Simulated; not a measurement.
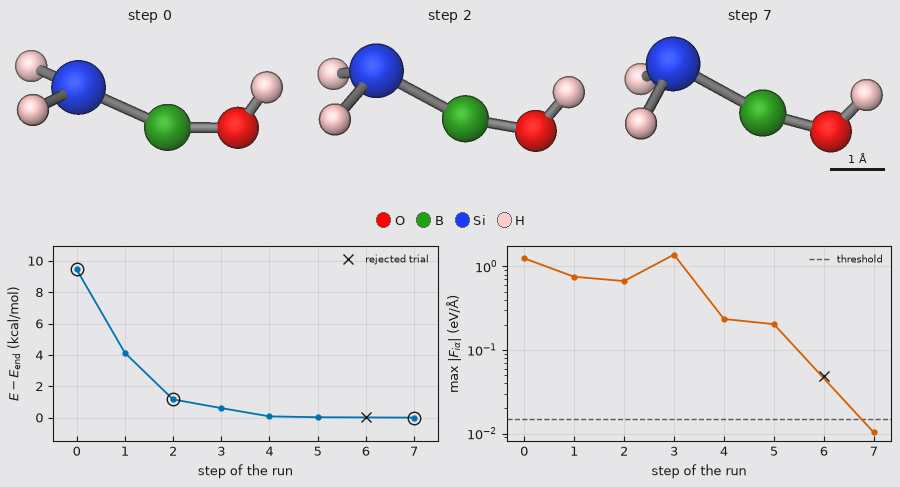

Frames of a relaxation of BSiH3O, marked on the history of the run. A ball-and-stick model, seen from a free direction.

The run was meant to prepare an end point of a later path (torsion) calculation, from a guessed geometry; whether the relaxed structure still is that end point isn't judged here.

All numbers below come from an electronic-structure code, RKS PBE/cc-pVDZ. (no spin polarisation; force threshold 0.015 eV/Å; at most 40 steps)

What happens along the run?

The largest move after the best rigid fit is that of the Si atom, 0.48 Å. Largest moves by element: Si 0.48 Å, H 0.32 Å, B 0.30 Å, O 0.15 Å. Among the contacts that change: B–Si 1.834 → 1.929 Å, H–Si 1.462 → 1.531 Å, H–O 0.964 → 0.982 Å, B–O 1.308 → 1.316 Å. Bond angles that change, for instance: B–Si–H 122.6° → 95.5°, B–Si–H 121.5° → 95.5°, O–B–Si 154.6° → 165.9°. The energy falls by 9.45 kcal/mol in 6 accepted moves (7 points after the start). Largest force component: 1.3 eV/Å at the start, 0.01 eV/Å at the end. The line search rejected the trial step at point 6 of the run, counted from 0. From step 0 to 2: the Si atom moves most (0.33 Å), energy −8.29 kcal/mol. From step 2 to 7: an H atom moves most (0.16 Å), energy −1.16 kcal/mol.

Timing: the PBE/cc-pVDZ relaxation behind this (6 atoms in its input) took 21 s of wall time on one thread of AMD EPYC (Zen 3), with a peak memory of 0.13 GiB. Launch command: `dft run input.yaml --threads 1 --pin off --max-ram 2048MiB --backend cpu --events-out ev --progress --plain --runs-dir out`. The host was shared with other jobs. The program was a development build.
